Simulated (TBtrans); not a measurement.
# Conductance against thickness: layers of ScN(001) between Ta(100) leads

Runs of layers of ScN(001) between Ta(100) leads, by PBE in SIESTA and TBtrans, DZP basis; each point is a run of its own. The atoms stand where they were built, without relaxation. Spin–orbit coupling is left out. Both spins are treated alike.

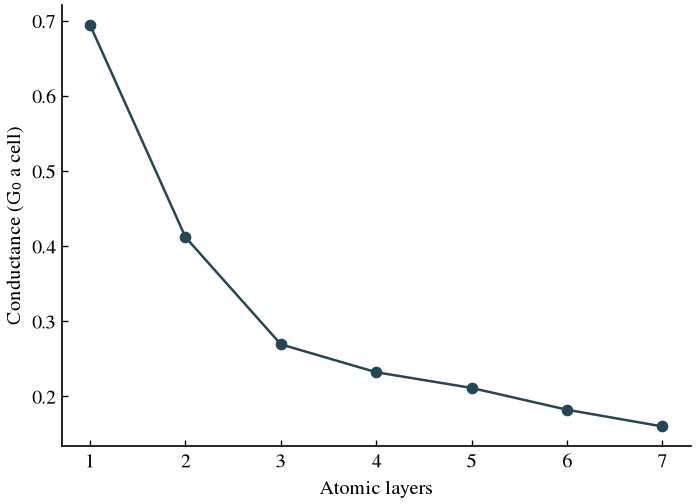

With one layer the conductance is 0.694 G₀ a cell, with seven it is 0.160.

Values given without a source come from calculations.

Wall times in the study that this comes from, which may hold more runs than are used here (TBtrans, transmission, PBE, k-mesh 8×8×2, basis DZP, transverse mesh 16×16), all on 4 MPI ranks of Arm Neoverse V1, shared host:

| formula | atoms | wall time |
| --- | --- | --- |
| ScTa13N | 15 | 99 s |
| ScTa6N | 16 | 1.7 min |
| Sc3Ta13N3 | 19 | 1.7 min |
| ScTa3N | 20 | 96 s |
| Sc5Ta13N5 | 23 | 1.7 min |
| ScTa2N | 24 | 1.7 min |
| Sc7Ta13N7 | 27 | 1.9 min |

Each time is that of one step. Some steps read the files of earlier runs, which need not all be listed here.
